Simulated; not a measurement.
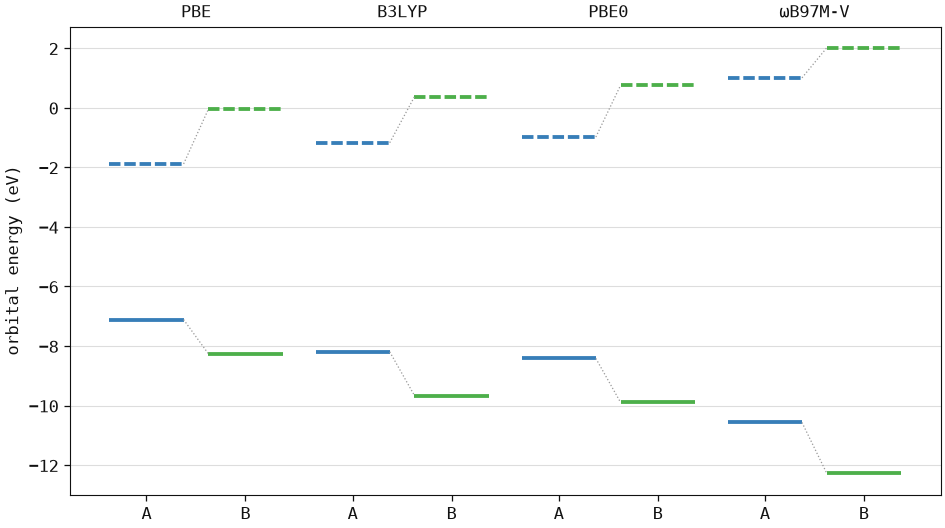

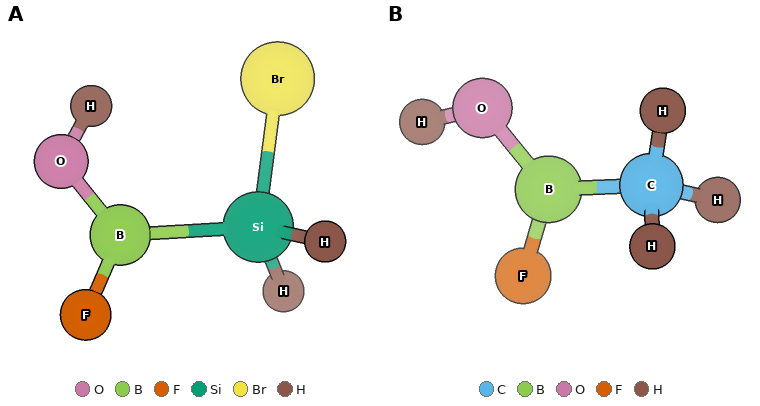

One change: A, BSiH₃OBrF (SMILES OB(F)[SiH2]Br), becomes B, CH₄BFO (SMILES CB(O)F). SiH₂Br (bound through Si) on B is replaced by CH₃. HOMO (solid) and LUMO (dashed) computed in def2-TZVPP at PBE0-D4/def2-TZVP geometries, both minima by their frequencies, gas phase. Empty levels above zero depend strongly on the basis.

What does the change do to HOMO and LUMO?

Answer. PBE: the HOMO falls by 1.15 eV, the LUMO rises by 1.83 eV, and the separation goes from 5.23 to 8.21 eV. B3LYP: the HOMO falls by 1.47 eV, the LUMO rises by 1.55 eV, and the separation goes from 7.02 to 10.04 eV. PBE0: the HOMO falls by 1.48 eV, the LUMO rises by 1.74 eV, and the separation goes from 7.44 to 10.65 eV. ωB97M-V: the HOMO falls by 1.71 eV, the LUMO rises by 1.01 eV, and the separation goes from 11.57 to 14.29 eV.

Do the functionals agree on the effect?

Answer. They agree on the direction for both levels; the HOMO shift lies between −1.71 and −1.15 eV and the LUMO shift between 1.01 and 1.83 eV, while the separations themselves differ by up to 6.3 eV between functionals.

Note: one conformer of each flexible molecule.
